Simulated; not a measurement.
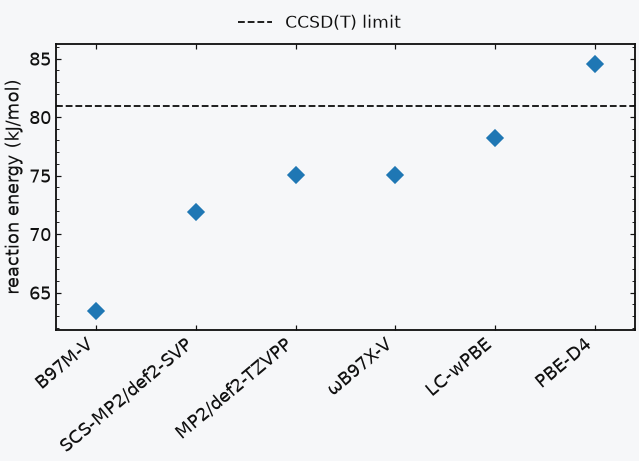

Electronic reaction energy of Sn₂H₆ ([SnH3][SnH3]) + C₂H₇N (CCN) → C₂H₉NSn (CC[NH][SnH3]) + SnH₄ ([SnH4]) (SMILES in brackets) at several levels (functionals in def2-TZVPP unless a basis is named), isolated molecules at PBE0-D4 triple-zeta geometries, minima by their frequencies, no zero-point or thermal terms. The line is frozen-core CCSD(T) at the basis limit (MP2 extrapolated from triple and quadruple zeta, plus CCSD(T) less MP2 in a smaller set). No dispersion term is added to LC-wPBE. The distance of SCS-MP2/def2-SVP and MP2/def2-TZVPP to the limit includes basis error. Core potentials past Kr. The limit lies 8.8 kJ/mol from CCSD(T)/def2-TZVPP, so the line itself is uncertain by a part of that.

**What range do the values span, the line included?**

From 63.5 kJ/mol (B97M-V) to 84.6 kJ/mol (PBE-D4).

**Give the values.**

| level | kJ/mol | less CCSD(T) limit |
| --- | --- | --- |
| B97M-V | 63.5 | −17.5 |
| SCS-MP2/def2-SVP | 71.9 | −9.1 |
| MP2/def2-TZVPP | 75.1 | −5.9 |
| ωB97X-V | 75.1 | −5.9 |
| LC-wPBE | 78.2 | −2.8 |
| PBE-D4 | 84.6 | 3.6 |
| CCSD(T) limit | 80.9 | 0.0 |

Caveats: outer-core shells are correlated without core-valence functions, which makes the correlated values less sure; spin-orbit coupling is left out, and with Sn it can shift these values; one conformer of each flexible molecule.
